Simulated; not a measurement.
# Single-point calculation, with input and output: YbSe₂

- system: YbSe₂ (Fm-3m, 3 atoms in the cell)
- method: DFT, PBE, plane waves, PAW, spin-polarised

The structure was built on a prototype by a generator; it need not be a known phase.

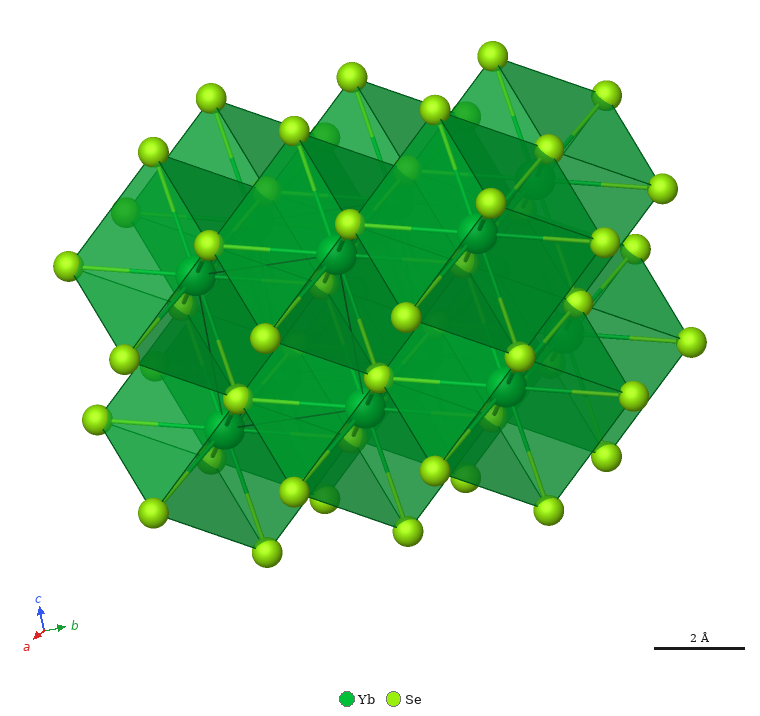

*The structure (polyhedral view of the reduced cell, repeated 1 × 2 × 1, seen slightly off an axis; polyhedra are completed across the faces of the cell). An atom can appear more than once, as a periodic image.*

Input file
```yaml
crystal:
  lattice:
    - [2.407980055037, 1.390247932979, 3.9325804517]
    - [-2.407980055037, 1.390247932979, 3.9325804517]
    - [0.0, -2.780495865957, 3.9325804517]
  atoms:
    - { symbol: Yb, position: [0.0, 0.0, 0.0], spin: 1.0 }
    - { symbol: Se, position: [0.250009268, 0.250009268, 0.250009268] }
    - { symbol: Se, position: [0.749990732, 0.749990732, 0.749990732] }
basis:
  ecutwfc: 420
  ecutrho_ratio: 4
kpoints:
  mp_grid: { grid: [8, 8, 8] }
hamiltonian:
  xc: pbe
scf:
  occupations: { method: gaussian, width: 0.05 }
output:
  forces: true
  stress: true
magnetization:
  spin_polarized: true
```

Run on 2 threads of Arm Neoverse V1, 24 GiB of memory available, shared host.

Command:
```bash
dft run input.yaml --threads 2 --pin off --max-ram 2662MiB --backend cpu --events-out ev --progress --plain --runs-dir out
```

What the program printed
```
Warning: where an SCF of this run starts from atoms to list the orders of its open shells, Yb (site 0, from 0) starts with 0.44 μB on its 4f shell and 0.44 μB on its 5d shell, in the place of the 1.00 μB that the deck gives it: its open shells can hold no more by Hund's first rule. To start from spheres of the given moment, type scf.initial_density.shell_occupations: []
Engine: dft, aarch64-unknown-linux-gnu
Pseudopotentials: kind: paw
Pseudopotential: Yb, paw, valence charge 24, recommended cutoff 420 eV (normal), Yb.paw
Pseudopotential: Se, paw, valence charge 16, recommended cutoff 420 eV (normal), Se.paw
Functional definition: PBE
  parameter kappa = 0.804
  parameter beta = 0.06672455060314922
  exchange = pbe_x(kappa = kappa, mu = beta*pi^2/3)
  correlation = pbe_c(beta = beta)
Crystal: 3 atoms, lattice volume = 78.990 Å³
Basis set: ecut = 420 eV, 1471 PW (Γ), exchange–correlation on 72×72×72 points (8 copies of the dense FFT grid, shifted against one another)
Bands: 35, of which v1, the nominal top of the filled ones, is band 28 counted from 1 (27 counted from 0)
Symmetry: 12 space group operations
Space group: R-3m (ITA 166), of the structure as read, at distance tolerance 4.3e-5 Å
Magnetic group: BNS 166.97 (UNI 1327), of the structure as read, at distance tolerance 4.3e-5 Å
k-points: 65 of 512
Non-local potential: Yb, projectors of the file, l = 0: 3, l = 1: 2, l = 2: 2, l = 3: 3
Non-local potential: Se, projectors of the file, l = 0: 2, l = 1: 2, l = 2: 3, l = 3: 1
PAW form: soft (Blöchl's): semilocal exchange-correlation on the pseudo side does not see the compensation charge
PAW one-centre angular grid: Yb, 590 points (default); XC on 64 Gauss nodes
PAW one-centre angular grid: Se, 590 points (default); XC on 64 Gauss nodes
Initial density: superposition of atomic densities (chi_scale 0.1, normalization cell)
Starting moments: Σ|m| = 1 μB on 1 of 3 sites
Initial wavefunctions: pseudopotential atomic-orbital guess
Functional: x = pbe(κ = 0.804, μ = 0.2195149727645171), c = pbe(β = 0.06672455060314922)
iter 1 solved again at ethr=1.32e-3 eV; its pass at ethr=3.10e-3 eV (dr2=7.40e-1 eV) is discarded
SCF iter   1: F=—  HF=-24736.500095 eV  |F-HF|=—  |Δ(HF+E_count)|=         —  Δρ=3.28e-2 (↑3.28e-2 ↓1.53e-2)  dr2=7.46e-1  dr2_m=3.32e-1  M=0.166 μB ∫|m|=0.168 μB  β_m=0.30  ethr=1.32e-3  ⟨swp⟩=1.1  Hψ=22648  notcnv=0
Mixer restart at iter 1: flushing history
preconditioner: auto → Kerker (q_TF=auto, 2.576 Å⁻¹)  [metal: Δε(μ)=0.009 eV  Ē_g=11.302 eV  σ=0.050 eV  W_gap=0.10  n_scr=14 (ndim 8)  ℏωp=24.4 eV  f_vac=0.064  D(μ)=4.00/eV (n_scr^D=26)]
spin=Collinear: Kerker preconditioning applied to the charge; magnetization (m = ρ↑ − ρ↓) channel mixes plain (no charge-response kernel on spin).
SCF iter   2: F=—  HF=-24736.473037 eV  |F-HF|=—  |Δ(HF+E_count)|=   2.71e-2  Δρ=2.08e-2 (↑2.08e-2 ↓1.47e-2)  dr2=3.38e-1  dr2_m=1.81e-1  M=0.140 μB ∫|m|=0.142 μB  β_m=0.55  ethr=1.32e-3  ⟨swp⟩=2.6  Hψ=6924  notcnv=0
SCF iter   3: F=—  HF=-24736.562912 eV  |F-HF|=—  |Δ(HF+E_count)|=   8.99e-2  Δρ=1.58e-2 (↑1.58e-2 ↓6.66e-3)  dr2=3.92e-1  dr2_m=2.01e-2  M=0.061 μB ∫|m|=0.062 μB  β_m=0.45  ethr=6.04e-4  ⟨swp⟩=4.6  Hψ=10195  notcnv=0  defer=287
SCF iter   4: F=—  HF=-24736.411504 eV  |F-HF|=—  |Δ(HF+E_count)|=   1.51e-1  Δρ=2.32e-3 (↑2.14e-3 ↓2.32e-3)  dr2=2.40e-2  dr2_m=1.44e-4  M=0.025 μB ∫|m|=0.028 μB  β_m=0.73  ethr=6.04e-4  ⟨swp⟩=3.3  Hψ=9483  notcnv=0  defer=208
SCF iter   5: F=—  HF=-24736.418100 eV  |F-HF|=—  |Δ(HF+E_count)|=   6.60e-3  Δρ=1.58e-3 (↑1.58e-3 ↓1.38e-3)  dr2=9.55e-3  dr2_m=2.08e-5  M=0.010 μB ∫|m|=0.016 μB  β_m=0.86  ethr=4.29e-5  ⟨swp⟩=2.1  Hψ=9893  notcnv=0  defer=210
SCF iter   6: F=—  HF=-24736.424849 eV  |F-HF|=—  |Δ(HF+E_count)|=   6.75e-3  Δρ=9.82e-4 (↑9.82e-4 ↓9.35e-4)  dr2=5.34e-3  dr2_m=1.74e-6  M=0.004 μB ∫|m|=0.008 μB  β_m=0.93  ethr=1.71e-5  ⟨swp⟩=2.8  Hψ=8245  notcnv=0  defer=210
SCF iter   7: F=—  HF=-24736.425764 eV  |F-HF|=—  |Δ(HF+E_count)|=   9.15e-4  Δρ=2.83e-4 (↑2.68e-4 ↓2.83e-4)  dr2=7.13e-4  dr2_m=3.90e-7  M=0.003 μB ∫|m|=0.003 μB  β_m=0.97  ethr=9.54e-6  ⟨swp⟩=2.0  Hψ=8854  notcnv=0  defer=210
SCF iter   8: F=—  HF=-24736.426003 eV  |F-HF|=—  |Δ(HF+E_count)|=   2.39e-4  Δρ=2.54e-4 (↑2.45e-4 ↓2.54e-4)  dr2=2.67e-4  dr2_m=3.53e-8  M=0.001 μB ∫|m|=0.001 μB  β_m=0.98  ethr=1.27e-6  ⟨swp⟩=2.1  Hψ=9002  notcnv=0  defer=210
SCF iter   9: F=—  HF=-24736.426252 eV  |F-HF|=—  |Δ(HF+E_count)|=   2.49e-4  Δρ=1.39e-4 (↑9.60e-5 ↓1.39e-4)  dr2=5.02e-5  dr2_m=4.47e-7  M=-0.000 μB ∫|m|=0.000 μB  β_m=0.99  ethr=4.76e-7  ⟨swp⟩=2.1  Hψ=8573  notcnv=0  defer=210
SCF iter  10: F=—  HF=-24736.426320 eV  |F-HF|=—  |Δ(HF+E_count)|=   6.81e-5  Δρ=4.77e-5 (↑4.15e-5 ↓4.77e-5)  dr2=6.38e-6  dr2_m=9.53e-9  M=-0.000 μB ∫|m|=0.000 μB  β_m=1.00  ethr=8.97e-8  ⟨swp⟩=2.0  Hψ=8202  notcnv=0  defer=210
SCF iter  11: F=—  HF=-24736.426330 eV  |F-HF|=—  |Δ(HF+E_count)|=   9.64e-6  Δρ=1.03e-5 (↑7.02e-6 ↓1.03e-5)  dr2=2.56e-7  dr2_m=3.48e-9  M=-0.000 μB ∫|m|=0.000 μB  β_m=1.00  ethr=1.14e-8  ⟨swp⟩=2.1  Hψ=8282  notcnv=0  defer=210
SCF iter  12: F=—  HF=-24736.426330 eV  |F-HF|=—  |Δ(HF+E_count)|=   4.95e-7  Δρ=2.32e-6 (↑2.32e-6 ↓1.88e-6)  dr2=1.19e-8  dr2_m=1.07e-10  M=-0.000 μB ∫|m|=0.000 μB  β_m=1.00  ethr=4.57e-10  ⟨swp⟩=2.6  Hψ=8426  notcnv=0  defer=210
SCF iter  13: F=—  HF=-24736.426330 eV  |F-HF|=—  |Δ(HF+E_count)|=   7.85e-8  Δρ=2.25e-6 (↑2.12e-6 ↓2.25e-6)  dr2=1.47e-8  dr2_m=1.83e-11  M=-0.000 μB ∫|m|=0.000 μB  β_m=1.00  ethr=2.12e-11  ⟨swp⟩=2.1  Hψ=7632  notcnv=0  defer=210
SCF iter  14: F=-24736.426330 eV  HF=-24736.426330 eV  |F-HF|=1.01e-8  |Δ(HF+E_count)|=   1.86e-8  Δρ=1.56e-6 (↑1.56e-6 ↓1.34e-6)  dr2=6.65e-9  dr2_m=1.60e-11  M=-0.000 μB ∫|m|=0.000 μB  ethr=2.12e-11  ⟨swp⟩=2.5  Hψ=17607  notcnv=0
SCF 1 converged in 14 iterations: F = -24736.426330 eV  dr2 = 6.65e-9
  greatest PAW one-centre occupation: 1.000 electrons in one spin orbital (limit 2), on the Se atom at site 2 (counted from 0), in its partial waves of l = 2
```

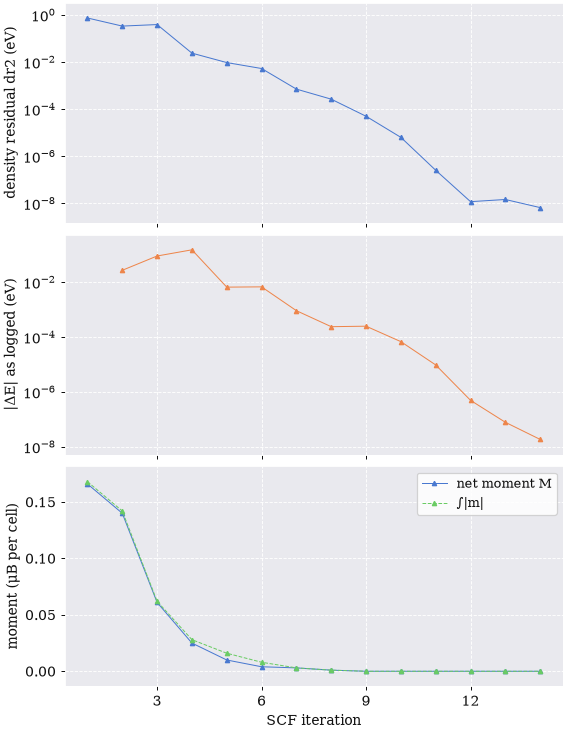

*Convergence of the self-consistent field: density residual dr2, size of the energy change and magnetic moment against the SCF iteration.*

The residual falls almost steadily, with no more than small rises. The net moment goes from 0.2 to 0.0 μB per cell, and ∫|m| falls to zero.

```
WARN: the starting moments were not kept: the SCF closed with an absolute magnetisation of 2.5e-5 μB, where they sum to 1 μB in size (1 site). That is at most 0.1 of that sum. Measured as dr2_m measures the in/out step, that magnetisation stands 8.8e-11 eV from none, at or under the dr2_threshold of 1.0e-7 eV: it is no larger than a step whose dr2_m would equal this threshold. The system may hold no moment; this SCF shows only that its start led to no more than that. To try another start: raise the starting moments (crystal.atoms[].spin, magnetization.per_species, magnetization.initial_magnetization, or on a non-collinear deck that types none of these the spinor_matrix: blocks that start its atoms; where the total moment is fixed, keep their sum and leave initial_magnetization as it is; typed ones take the place of any that the run laid by itself, positive ones on a crystal's lanthanoids without a Hubbard term where scf.initial_density.shell_occupations: [] is typed) or, if the notice of its spin-set hold's release reads "site moments contracting" or "site moments show no strong build", lengthen the hold (scf.mixing.spin_hold: { on: { confirm: 4 } }). Each may lead to a state that holds a moment. A second SCF, from the converged charge density, with the starting moments and any scf.initial_density.shell_occupations laid on it anew, would have followed, and was not run: the deck does not ask for one (magnetization.retry_lost_moments is false, the default). To let it run, set magnetization.retry_lost_moments: true and run the deck again, where that key's refused combinations let it; where memory then withholds it, that run's warning says so.
SCF converged after 14 iterations
Magnetization: -0.0000 μB (28.0000 up, 28.0000 down)
Absolute magnetization: 0.0000 μB (∫|ρ↑−ρ↓|, with the PAW one-centre terms)
Spin contamination: 0.0000 ħ² per cell (⟨S²⟩ above its minimum at these occupations)
Per-site moments (μB) at R_I (Å): [(3.519125264608282e-6, 1.216526533629416), (-7.816579166722642e-6, 1.2165265336294164), (-7.816579166945859e-6, 1.216526533629416)]
Free energy (F): -24736.426330 eV
Harris-Foulkes:  -24736.426330 eV  (|F-HF|=1.01e-8)
Internal energy: -24736.421181 eV  (E = F + TS)
E sigma→0 (E₀):  -24736.423756 eV
Entropy (-TS):   -0.005149 eV (-1.716 meV/atom)
Fermi energy:    9.250918 eV
--- Per-component energies (eV) ---
  E_band       = -740.723055
  E_kinetic    = 597.404667
  E_local      = -11091.034533  (includes V_loc(G=0)·N_el)
  E_nonlocal   = -658.220205
  E_hartree    = 5122.117305
  E_xc         = -375.239275
  E_vxc        = -404.302261  (∫ρ·V_xc dr)
  E_paw        = -11166.467135  (= ΣΔE_a)
  E_vpaw       = 571.188568  (= ΣTr[D̂ρ^β])
  E_aug_tail   = -0.001184  (compensation charges beyond the density's cutoff)
  E_ewald      = -7164.980821
  E_smearing   = -0.005149  (= −TS)
  E_closure    = 0.000000  (closes the sum)
  Σ components = -24736.426330   (vs F -24736.426330, Δ=0.00e0)
--- Forces (eV/Å), atoms counted from 1 ---
  atom   1  Yb    -0.00000000     0.00000000    -0.00000000
  atom   2  Se    -0.00000000    -0.00000000    -0.00093957
  atom   3  Se    -0.00000000     0.00000000     0.00093957
  max |Σ_I F_I| component: 8.10e-18 eV/Å
--- Stress (GPa, compression-positive) ---
        0.035293       0.000000      -0.000000
        0.000000       0.035293      -0.000000
       -0.000000      -0.000000       0.029559
  P = ⅓ Tr σ = 0.0334 GPa (0.334 kbar)
```

Results in brief

| quantity | value |
| --- | --- |
| outcome | converged |
| space group (tolerance 0.01 Å) | Fm-3m (225) |
| electrons treated | 56 |
| free energy | −24736.4263 eV |
| Fermi energy | 9.251 eV |
| net moment of the cell | 0.00 μB |
| integrated absolute moment | 0.00 μB |
| pressure | 0.03 GPa |
| largest force (length of the vector) | 0.001 eV/Å |
| wall time | 19 s (CPU time 37 s) |
| peak memory | 0.56 GiB |

Remarks

Settings chosen away from the usual ones: magnetization = {"spin_polarized": true}. The program warns: some starting moments were not kept.
